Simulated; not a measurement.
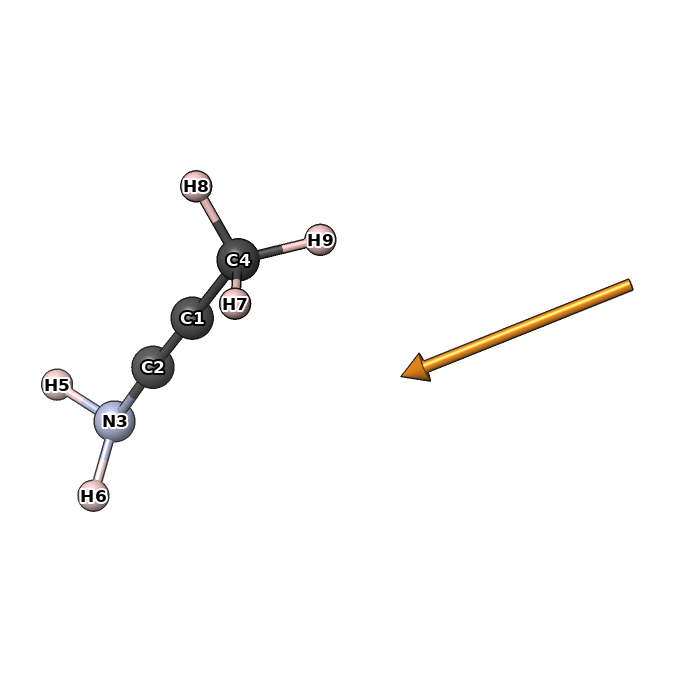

The arrow beside the molecule shows the direction of the dipole moment, from the negative to the positive end (its length means nothing). The geometry was computed by an optimisation with PBE-D4/def2-SVP. No frequency run is at hand to confirm it as a minimum. Level of theory: RKS PBE-D4/def2-SVP.

Question: Estimate the dipole moment.

Answer: 1.55 D; it points from the side of H9 to the side of H5, H6 (the outermost atoms at the two ends).

The run behind this (9 atoms in its input) took 9 s (wall time) on 2 threads of Arm Neoverse V1. The host was shared with other jobs. The program was a development build.
